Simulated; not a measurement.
Run report: CH5AlOS, geometry relaxation

The run: geometry relaxation of CH5AlOS, SMILES [OH][AlH][CH2]S. Method and program: RKS PBE-D4/def2-SVP.

The input holds or restrains some coordinates. Figures and captions count atoms from 1; the log counts them from 0 in places.

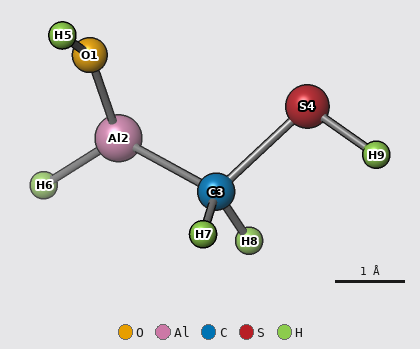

**Figure 1.** The starting structure (ball-and-stick view, seen at a tilt; atoms are numbered from 1 in the order of the input). Sticks mark near contacts. Bond lengths as drawn: Al–C 1.98 Å, Al–H 1.59 Å, Al–O 1.72 Å, C–H 1.11 to 1.12 Å, C–S 1.83 Å, H–O 0.97 Å and H–S 1.37 Å.

## Input file
```yaml
crystal:
  periodic: [false, false, false]
  atoms:
    - { symbol: O, position_ang: [-0.576151, 1.846546, -0.439425] }
    - { symbol: Al, position_ang: [-0.733341, 0.73658, 0.863855] }
    - { symbol: C, position_ang: [0.539207, -0.576217, 0.100628] }
    - { symbol: S, position_ang: [-0.375076, -1.301759, -1.304357] }
    - { symbol: H, position_ang: [-0.076146, 2.510163, -0.943461] }
    - { symbol: H, position_ang: [-0.959067, 1.229771, 2.360476] }
    - { symbol: H, position_ang: [1.645556, -0.433871, 0.083526] }
    - { symbol: H, position_ang: [0.411215, -1.446356, 0.780692] }
    - { symbol: H, position_ang: [0.463694, -2.333572, -1.620145] }
basis:
  gaussian: { orbitals: def2-SVP }
hamiltonian:
  xc: pbe
  dispersion: d4
output:
  forces: true
relax:
  f_tol: 0.015
  max_steps: 60
  escape_saddle: false
  constraints: [{ sites: [0, 1, 2, 3] }, { sites: [4, 0, 1, 2] }]
```

Machine: 1 thread of Intel Xeon (Granite Rapids), 192 GiB of memory available, shared host.

Launch command:
```bash
dft run input.yaml --threads 1 --pin off --max-ram 2560MiB --backend cpu --events-out ev --progress --plain --runs-dir out
```

## What the program printed
```
The last accepted step is kept in [file] (removed where the run ends without a failure and the disk answers)
Engine: dft, x86_64-unknown-linux-gnu
Functional definition: PBE
  parameter kappa = 0.804
  parameter beta = 0.06672455060314922
  exchange = pbe_x(kappa = kappa, mu = beta*pi^2/3)
  correlation = pbe_c(beta = beta)
989 factors; their error is unknown
mean field evaluation 1: about -20564.8397 eV, gradient 7.8e1 eV
mean field evaluation 2: about -20452.3782 eV, gradient 2.0e2 eV
mean field evaluation 4: about -20576.2843 eV, gradient 2.5e1 eV
mean field evaluation 8: about -20577.6862 eV, gradient 8.8e-2 eV
mean field evaluation 16: about -20577.6385 eV, gradient 3.5e-5 eV
mean field -20577.63853719 eV, -756.2142682172 hartree, gradient 3.5e-5 eV, S^2 0.000000; 0 other end points of the search recorded, 0 dependent functions left out
the calculation of the forces begins
reference -20577.63857554 eV, -756.2142696268 hartree; 24, 24 occupied and 65, 65 virtual orbitals, 989 factors
relax step   1: F+E_penalty+E_count = -20577.82031121 eV  Δ(F+E_penalty+E_count) = +0.000e0 eV  max|allowed force component| = 6.140e-1 eV/Å  Δτ_max = 0.0000 Å  (27 SCF iters, accepted)
these checks for a lower state are left out or cut short: starts, cluster_reference, orbital_swaps, neighbouring_geometries, increment
989 factors; their error is unknown
mean field -20577.93801752 eV, -756.2252739164 hartree, gradient 7.8e-6 eV, S^2 0.000000; 0 other end points of the search recorded, 0 dependent functions left out
[... from here on the field's lines of each further geometry are left out, up to the last ...]
relax step   2: F+E_penalty+E_count = -20578.11977966 eV  Δ(F+E_penalty+E_count) = -2.995e-1 eV  max|allowed force component| = 7.139e-1 eV/Å  Δτ_max = 0.1978 Å  (30 SCF iters, accepted)
relax step   3: F+E_penalty+E_count = -20578.31465312 eV  Δ(F+E_penalty+E_count) = -1.949e-1 eV  max|allowed force component| = 5.770e-1 eV/Å  Δτ_max = 0.1935 Å  (30 SCF iters, accepted)
relax step   4: F+E_penalty+E_count = -20578.41988112 eV  Δ(F+E_penalty+E_count) = -1.052e-1 eV  max|allowed force component| = 3.232e-1 eV/Å  Δτ_max = 0.1947 Å  (28 SCF iters, accepted)
relax step   5: F+E_penalty+E_count = -20578.47305284 eV  Δ(F+E_penalty+E_count) = -5.317e-2 eV  max|allowed force component| = 1.061e-1 eV/Å  Δτ_max = 0.2000 Å  (28 SCF iters, accepted)
relax step   6: F+E_penalty+E_count = -20578.49346542 eV  Δ(F+E_penalty+E_count) = -2.041e-2 eV  max|allowed force component| = 6.709e-2 eV/Å  Δτ_max = 0.1979 Å  (27 SCF iters, accepted)
relax step   7: F+E_penalty+E_count = -20578.48086146 eV  Δ(F+E_penalty+E_count) = +1.260e-2 eV  max|allowed force component| = 7.689e-1 eV/Å  Δτ_max = 0.1826 Å  (29 SCF iters, rejected (line search))
relax step   8: F+E_penalty+E_count = -20578.49637801 eV  Δ(F+E_penalty+E_count) = -2.913e-3 eV  max|allowed force component| = 2.046e-2 eV/Å  Δτ_max = 0.0883 Å  (28 SCF iters, accepted)
relax step   9: F+E_penalty+E_count = -20578.49785774 eV  Δ(F+E_penalty+E_count) = -1.480e-3 eV  max|allowed force component| = 9.859e-2 eV/Å  Δτ_max = 0.0975 Å  (27 SCF iters, accepted)
relax step  10: F+E_penalty+E_count = -20578.49845922 eV  Δ(F+E_penalty+E_count) = -6.015e-4 eV  max|allowed force component| = 2.632e-1 eV/Å  Δτ_max = 0.1314 Å  (28 SCF iters, accepted)
relax step  11: F+E_penalty+E_count = -20578.50039018 eV  Δ(F+E_penalty+E_count) = -1.931e-3 eV  max|allowed force component| = 1.227e-1 eV/Å  Δτ_max = 0.0341 Å  (28 SCF iters, accepted)
relax step  12: F+E_penalty+E_count = -20578.50428493 eV  Δ(F+E_penalty+E_count) = -3.895e-3 eV  max|allowed force component| = 3.076e-2 eV/Å  Δτ_max = 0.2000 Å  (29 SCF iters, accepted)
relax step  13: F+E_penalty+E_count = -20578.50748781 eV  Δ(F+E_penalty+E_count) = -3.203e-3 eV  max|allowed force component| = 2.484e-1 eV/Å  Δτ_max = 0.1951 Å  (29 SCF iters, accepted)
relax step  14: F+E_penalty+E_count = -20578.50992594 eV  Δ(F+E_penalty+E_count) = -2.438e-3 eV  max|allowed force component| = 3.105e-1 eV/Å  Δτ_max = 0.0849 Å  (28 SCF iters, accepted)
relax step  15: F+E_penalty+E_count = -20578.52179762 eV  Δ(F+E_penalty+E_count) = -1.187e-2 eV  max|allowed force component| = 1.254e-1 eV/Å  Δτ_max = 0.2000 Å  (28 SCF iters, accepted)
relax step  16: F+E_penalty+E_count = -20578.53021797 eV  Δ(F+E_penalty+E_count) = -8.420e-3 eV  max|allowed force component| = 9.331e-2 eV/Å  Δτ_max = 0.2000 Å  (28 SCF iters, accepted)
relax step  17: F+E_penalty+E_count = -20578.53197560 eV  Δ(F+E_penalty+E_count) = -1.758e-3 eV  max|allowed force component| = 3.771e-1 eV/Å  Δτ_max = 0.1950 Å  (30 SCF iters, accepted)
relax step  18: F+E_penalty+E_count = -20578.53706659 eV  Δ(F+E_penalty+E_count) = -5.091e-3 eV  max|allowed force component| = 9.714e-2 eV/Å  Δτ_max = 0.0409 Å  (29 SCF iters, accepted)
relax step  19: F+E_penalty+E_count = -20578.53679754 eV  Δ(F+E_penalty+E_count) = +2.691e-4 eV  max|allowed force component| = 5.624e-2 eV/Å  Δτ_max = 0.0401 Å  (29 SCF iters, rejected (line search))
relax step  20: F+E_penalty+E_count = -20578.53797825 eV  Δ(F+E_penalty+E_count) = -9.117e-4 eV  max|allowed force component| = 9.373e-3 eV/Å  Δτ_max = 0.0195 Å  (29 SCF iters, accepted)
relax step  21: F+E_penalty+E_count = -20578.53852306 eV  Δ(F+E_penalty+E_count) = -5.448e-4 eV  max|allowed force component| = 2.088e-2 eV/Å  Δτ_max = 0.0587 Å  (28 SCF iters, accepted)
relax step  22: F+E_penalty+E_count = -20578.53812450 eV  Δ(F+E_penalty+E_count) = +3.986e-4 eV  max|allowed force component| = 7.191e-2 eV/Å  Δτ_max = 0.0269 Å  (29 SCF iters, rejected (line search))
the calculation of the forces begins
reference -20578.35439397 eV, -756.2405754687 hartree; 24, 24 occupied and 65, 65 virtual orbitals, 989 factors
relax step  23: F+E_penalty+E_count = -20578.53858656 eV  Δ(F+E_penalty+E_count) = -6.350e-5 eV  max|allowed force component| = 2.709e-3 eV/Å  Δτ_max = 0.0129 Å  (23 SCF iters, accepted)
```

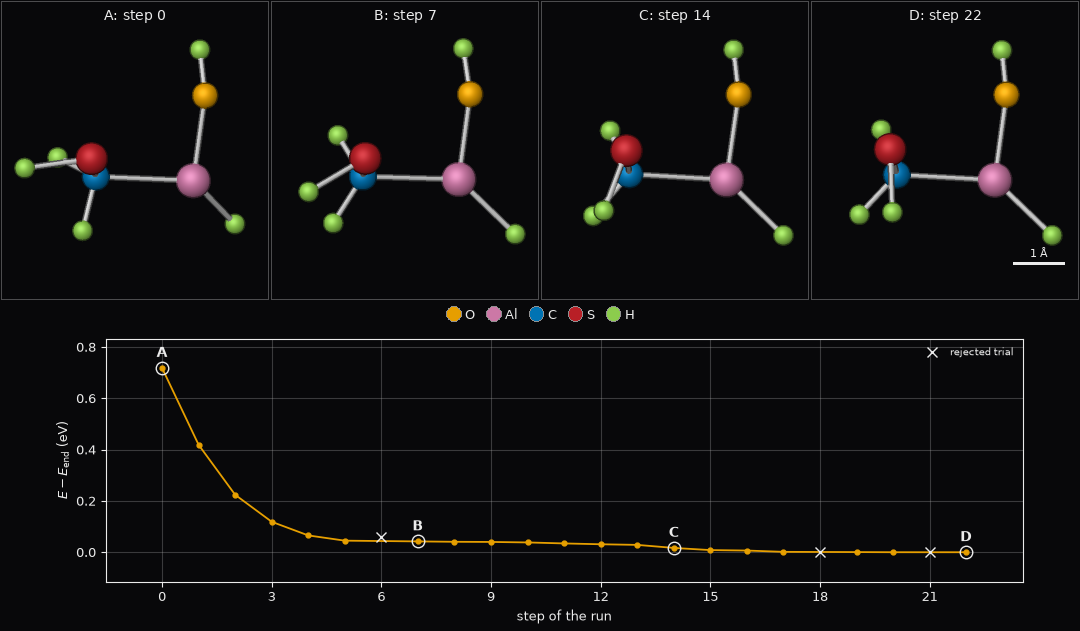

**Figure 2.** Frames of the restrained relaxation (ball-and-stick view, seen at an oblique angle) above the curves, on which the letters mark them (the first geometry is step 0 here and step 1 in the log).

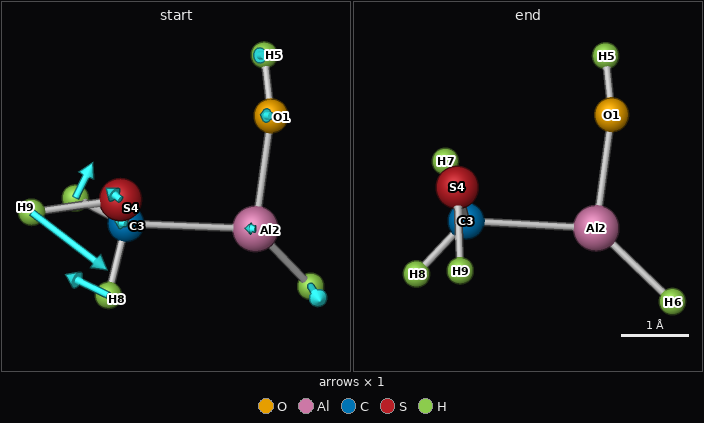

**Figure 3.** Before (left) and after (right) the restrained relaxation, at one scale (ball-and-stick view, seen at an oblique angle). The teal arrows give the displacements, at true length. H9 moves most after the best rigid fit: 1.46 Å. By element the largest moves are H 1.46 Å, S 0.33 Å, O 0.25 Å, C 0.22 Å, Al 0.18 Å. Distances before and after: C3–H7 1.116 → 1.108 Å. Among the angles that change: Al2–C3–H8 102.1° → 126.3°, Al2–C3–H7 123.9° → 103.8°, S4–C3–H7 122.4° → 104.6°. The energy falls by 0.718 eV in 22 geometry steps. Largest force component left free by the constraints: 0.61 eV/Å at the start, 0.0027 eV/Å at the end. The line search rejected the trial steps at points 6, 18, 21 (counted from 0) and went back. (Atoms are counted from 1 in the order of the input.)

```
989 factors; their error is unknown
mean field -20578.35435596 eV, -756.2405740719 hartree, gradient 5.4e-6 eV, S^2 0.000000; 1 other end points of the search recorded, 0 dependent functions left out
the calculation of the forces begins
reference -20578.35439397 eV, -756.2405754687 hartree; 24, 24 occupied and 65, 65 virtual orbitals, 989 factors
Total energy: -20578.53862457 eV, -756.2473458185 hartree
Atom 0 at    -0.576151     1.846546    -0.439425 Å, force    -0.255490     0.953213     0.327703 eV/Å
Atom 1 at    -0.733341     0.736580     0.863855 Å, force     0.548729     0.121610    -1.427185 eV/Å
Atom 2 at     0.539207    -0.576217     0.100628 Å, force     0.464025    -0.493735     1.011118 eV/Å
Atom 3 at    -0.375076    -1.301759    -1.304357 Å, force    -0.375318    -0.215515    -0.280711 eV/Å
Atom 4 at    -0.076146     2.510163    -0.943461 Å, force    -0.380231    -0.368470     0.368768 eV/Å
Atom 5 at    -1.824679     0.796714     2.017221 Å, force    -0.000072     0.000018     0.000082 eV/Å
Atom 6 at     1.319308     0.054749    -0.369417 Å, force    -0.000310     0.000178     0.000728 eV/Å
Atom 7 at     1.065977    -1.379202     0.656489 Å, force    -0.000425    -0.000010    -0.000015 eV/Å
Atom 8 at    -1.010156    -2.284169    -0.602407 Å, force    -0.000908     0.002709    -0.000487 eV/Å
Dipole moment:     0.240429     0.078793     0.263688 e Å
```

## Trajectory as extended XYZ (Å, eV, eV/Å), 11 of the 23 frames kept, from step=1 to step=23
```
9
Properties=species:S:1:pos:R:3:forces:R:3 step=1 energy=-20577.82031
O    -0.5762    1.8465   -0.4394   -0.4638   0.7039   0.2786
Al   -0.7333    0.7366    0.8639    1.9657   1.2643  -1.2939
C     0.5392   -0.5762    0.1006   -0.8968  -2.2540   1.6406
S    -0.3751   -1.3018   -1.3044    0.2846   0.5210  -0.9497
H    -0.0761    2.5102   -0.9435   -0.5173  -0.3293   0.2573
H    -0.9591    1.2298    2.3605   -0.5071  -0.2893   0.0416
H     1.6456   -0.4339    0.0835   -0.2954   0.5521  -0.6140
H     0.4112   -1.4464    0.7807    0.5071  -0.0075   0.5436
H     0.4637   -2.3336   -1.6201   -0.0769  -0.1612   0.0959
9
Properties=species:S:1:pos:R:3:forces:R:3 step=3 energy=-20578.31465
O    -0.5762    1.8465   -0.4394   -0.4229   0.7329   0.3487
Al   -0.7333    0.7366    0.8639    1.3878   0.8830  -1.0722
C     0.5392   -0.5762    0.1006    0.1122  -1.5639   1.2834
S    -0.3751   -1.3018   -1.3044    0.1141   0.1229  -0.3490
H    -0.0761    2.5102   -0.9435   -0.4689  -0.3450   0.2858
H    -1.2606    1.0739    2.3402   -0.2476  -0.1925  -0.2320
H     1.5591   -0.1673   -0.1434   -0.5770   0.0423  -0.0614
H     0.6857   -1.4190    0.8366    0.1641   0.3258  -0.2670
H     0.4104   -2.3951   -1.5598   -0.0618  -0.0056   0.0639
9
Properties=species:S:1:pos:R:3:forces:R:3 step=5 energy=-20578.47305
O    -0.5762    1.8465   -0.4394   -0.3659   0.7911   0.3728
Al   -0.7333    0.7366    0.8639    0.8960   0.4488  -1.2359
C     0.5392   -0.5762    0.1006    0.1161  -0.8374   0.9708
S    -0.3751   -1.3018   -1.3044   -0.0229  -0.0533  -0.2529
H    -0.0761    2.5102   -0.9435   -0.4199  -0.3668   0.2993
H    -1.5876    0.9135    2.1931   -0.0847  -0.0407  -0.0775
H     1.4624   -0.0465   -0.2230   -0.1061  -0.0232  -0.0152
H     0.8265   -1.4002    0.7926    0.0466   0.0620  -0.0682
H     0.3568   -2.4474   -1.4655   -0.0592   0.0194   0.0068
9
Properties=species:S:1:pos:R:3:forces:R:3 step=8 energy=-20578.49638
O    -0.5762    1.8465   -0.4394   -0.3274   0.8320   0.3273
Al   -0.7333    0.7366    0.8639    0.6239   0.2306  -1.3382
C     0.5392   -0.5762    0.1006    0.3175  -0.6415   0.9969
S    -0.3751   -1.3018   -1.3044   -0.2246  -0.0536  -0.2931
H    -0.0761    2.5102   -0.9435   -0.3873  -0.3772   0.3123
H    -1.7666    0.8268    2.0678    0.0118   0.0007  -0.0102
H     1.4415   -0.0368   -0.2534    0.0022  -0.0029  -0.0026
H     0.8722   -1.3989    0.7676    0.0043  -0.0040  -0.0076
H     0.1663   -2.5561   -1.2818   -0.0205   0.0160   0.0151
9
Properties=species:S:1:pos:R:3:forces:R:3 step=10 energy=-20578.49846
O    -0.5762    1.8465   -0.4394   -0.3158   0.8434   0.2881
Al   -0.7333    0.7366    0.8639    0.5750   0.1736  -1.3431
C     0.5392   -0.5762    0.1006    0.4084  -0.5914   1.0895
S    -0.3751   -1.3018   -1.3044   -0.2402  -0.3117  -0.2999
H    -0.0761    2.5102   -0.9435   -0.3811  -0.3769   0.3241
H    -1.7934    0.8143    2.0478    0.0335   0.0003  -0.0211
H     1.4394   -0.0409   -0.2644    0.0006  -0.0072   0.0021
H     0.8842   -1.4027    0.7563    0.0083   0.0066  -0.0117
H     0.0014   -2.6146   -1.1345   -0.0887   0.2632  -0.0279
9
Properties=species:S:1:pos:R:3:forces:R:3 step=12 energy=-20578.50428
O    -0.5762    1.8465   -0.4394   -0.3100   0.8519   0.2644
Al   -0.7333    0.7366    0.8639    0.6165   0.1321  -1.3689
C     0.5392   -0.5762    0.1006    0.4952  -0.5335   1.1534
S    -0.3751   -1.3018   -1.3044   -0.3783  -0.1029  -0.3741
H    -0.0761    2.5102   -0.9435   -0.3803  -0.3756   0.3377
H    -1.7888    0.8108    2.0489   -0.0008   0.0033  -0.0068
H     1.4329   -0.0415   -0.2806   -0.0168   0.0154   0.0042
H     0.9088   -1.4060    0.7373    0.0052   0.0013   0.0002
H    -0.1824   -2.6147   -0.9900   -0.0308   0.0081  -0.0100
9
Properties=species:S:1:pos:R:3:forces:R:3 step=14 energy=-20578.50993
O    -0.5762    1.8465   -0.4394   -0.2900   0.8748   0.2517
Al   -0.7333    0.7366    0.8639    0.6171   0.1100  -1.4008
C     0.5392   -0.5762    0.1006    0.5186  -0.5243   1.2341
S    -0.3751   -1.3018   -1.3044   -0.4277  -0.4117  -0.3105
H    -0.0761    2.5102   -0.9435   -0.3804  -0.3731   0.3517
H    -1.7926    0.8109    2.0434   -0.0223   0.0004   0.0073
H     1.4157   -0.0264   -0.2978   -0.0266   0.0076  -0.0176
H     0.9410   -1.4043    0.7201    0.0210   0.0058  -0.0241
H    -0.4198   -2.5978   -0.8433   -0.0098   0.3105  -0.0919
9
Properties=species:S:1:pos:R:3:forces:R:3 step=16 energy=-20578.53022
O    -0.5762    1.8465   -0.4394   -0.2624   0.9161   0.2764
Al   -0.7333    0.7366    0.8639    0.5663   0.1117  -1.4001
C     0.5392   -0.5762    0.1006    0.5551  -0.4186   1.0643
S    -0.3751   -1.3018   -1.3044   -0.4384  -0.3196  -0.2801
H    -0.0761    2.5102   -0.9435   -0.3799  -0.3712   0.3653
H    -1.8116    0.8135    2.0280   -0.0058  -0.0104  -0.0002
H     1.3501    0.0238   -0.3595   -0.0156   0.0258   0.0530
H     1.0345   -1.3833    0.6783   -0.0039  -0.0271  -0.0323
H    -0.7528   -2.4553   -0.6751   -0.0154   0.0933  -0.0464
9
Properties=species:S:1:pos:R:3:forces:R:3 step=19 energy=-20578.53680 accepted=F
O    -0.5762    1.8465   -0.4394   -0.2548   0.9466   0.3151
Al   -0.7333    0.7366    0.8639    0.5519   0.1288  -1.4253
C     0.5392   -0.5762    0.1006    0.4187  -0.5441   1.0618
S    -0.3751   -1.3018   -1.3044   -0.3934  -0.2062  -0.3700
H    -0.0761    2.5102   -0.9435   -0.3812  -0.3686   0.3682
H    -1.8204    0.8020    2.0210   -0.0008  -0.0050  -0.0018
H     1.3263    0.0440   -0.3716    0.0077   0.0009   0.0185
H     1.0521   -1.3817    0.6660    0.0232   0.0068  -0.0227
H    -0.9686   -2.3339   -0.6375    0.0289   0.0407   0.0562
9
Properties=species:S:1:pos:R:3:forces:R:3 step=21 energy=-20578.53852
O    -0.5762    1.8465   -0.4394   -0.2556   0.9516   0.3254
Al   -0.7333    0.7366    0.8639    0.5491   0.1216  -1.4249
C     0.5392   -0.5762    0.1006    0.4619  -0.5007   1.0164
S    -0.3751   -1.3018   -1.3044   -0.3888  -0.2321  -0.2768
H    -0.0761    2.5102   -0.9435   -0.3803  -0.3685   0.3688
H    -1.8238    0.7976    2.0182    0.0007  -0.0007  -0.0016
H     1.3202    0.0529   -0.3700    0.0038   0.0049   0.0036
H     1.0645   -1.3797    0.6573    0.0001   0.0029  -0.0030
H    -1.0014   -2.2931   -0.6055    0.0091   0.0209  -0.0080
9
Properties=species:S:1:pos:R:3:forces:R:3 step=23 energy=-20578.53859
O    -0.5762    1.8465   -0.4394   -0.2555   0.9532   0.3277
Al   -0.7333    0.7366    0.8639    0.5487   0.1216  -1.4272
C     0.5392   -0.5762    0.1006    0.4640  -0.4937   1.0111
S    -0.3751   -1.3018   -1.3044   -0.3753  -0.2155  -0.2807
H    -0.0761    2.5102   -0.9435   -0.3802  -0.3685   0.3688
H    -1.8247    0.7967    2.0172   -0.0001   0.0000   0.0001
H     1.3193    0.0547   -0.3694   -0.0003   0.0002   0.0007
H     1.0660   -1.3792    0.6565   -0.0004   0.0000   0.0000
H    -1.0102   -2.2842   -0.6024   -0.0009   0.0027  -0.0005
```

## Key numbers

| quantity | value |
| --- | --- |
| outcome | converged under the restraints of the input |
| total energy | −20578.5386 eV |
| mean-field energy | −20578.3544 eV |
| largest force (length of the vector) at the end, held atoms and coordinates included | 1.534 eV/Å |
| wall time | 36 s |
| peak memory | 0.16 GiB |
